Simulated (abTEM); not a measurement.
# Ca₃BiN: tilting the beam through the 100 reflection

Ca₃BiN in the cubic space group Pm3̄m; a = 4.916 Å. A beam of 200 keV electrons is tilted in steps through the Bragg condition of 100 (1.0 on the axis, a tilt of 2.55 mrad), in a multislice simulation (abTEM) with the atoms at rest. It is also turned 46 mrad off the zone axis [001], so that at the Bragg condition 61 % or more of the intensity stays in the row of reflections through the direct beam and 100.

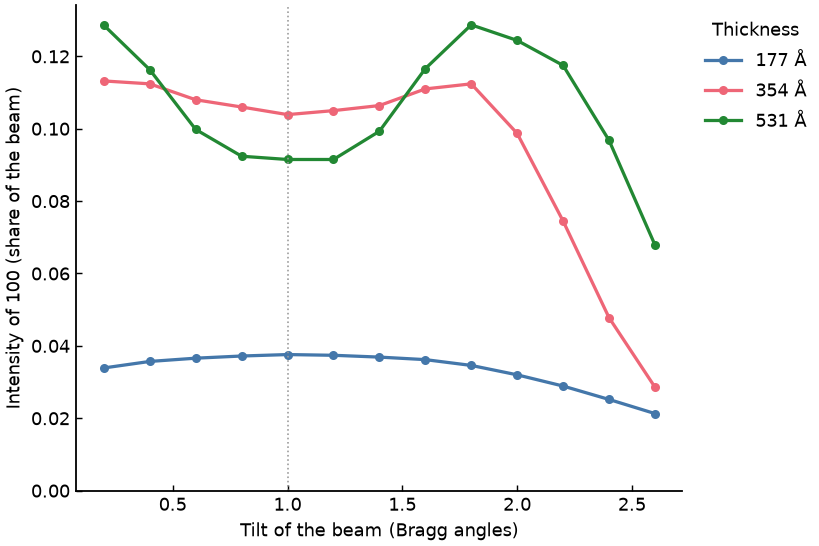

Behind 177 Å the curve is a single broad hump of 3.8 %. Behind 531 Å the highest value shown is 13 %, at 0.2 and 1.8 Bragg angles. The potential includes the change by bonding. With free atoms alone the curve for 531 Å would differ by up to 29 % of its highest value; such differences let electron diffraction measure bonding. The structure is taken as given: this run doesn't tell whether it is the form that the compound takes at room conditions.

Cost of the run (abTEM, rocking curves, Ca3BiN): 13 s of wall time on 1 thread of AMD EPYC 7B13 (Zen 3), shared host.
